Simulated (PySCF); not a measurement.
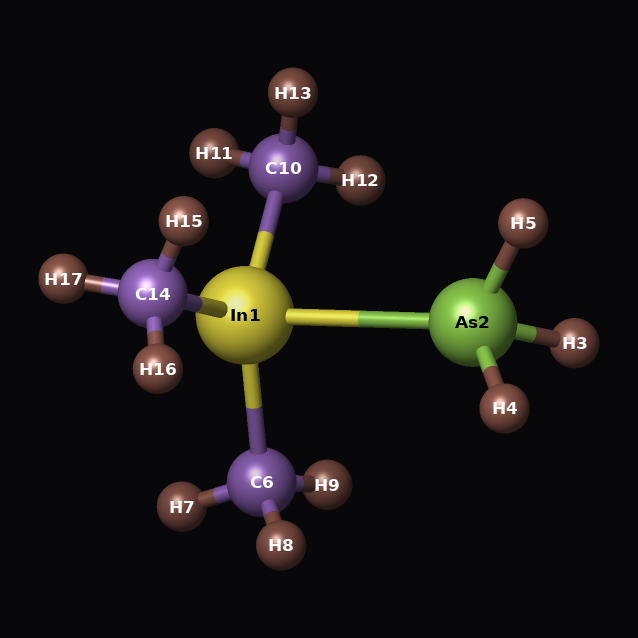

The atoms are numbered. Computed geometry: PBE0-D3(BJ)/def2-SVP optimisation. No frequency run is at hand to confirm it as a minimum.

How are the neighbours of atom 6 arranged?

Answer. C6 has 4 neighbours (In1 at 2.18, H7 at 1.10, H8 at 1.10, H9 at 1.10 Å); the arrangement is tetrahedral.

What is the geometry at C10?

Answer. C10 has 4 neighbours (In1 at 2.18, H11 at 1.10, H12 at 1.10, H13 at 1.10 Å); the arrangement is tetrahedral.

Describe the coordination of atom 14.

Answer. C14 has 4 neighbours (In1 at 2.18, H15 at 1.10, H16 at 1.10, H17 at 1.10 Å); the arrangement is tetrahedral.

Which bond is the longest?

Answer. In1–As2, 3.002 Å.

Timing: the PBE0-D3(BJ)/def2-SVP geometry optimisation behind this (17 atoms in its input) took 82 s on one thread of Intel Xeon 6975P-C, with a peak memory of 0.66 GiB. The host was shared with other jobs.
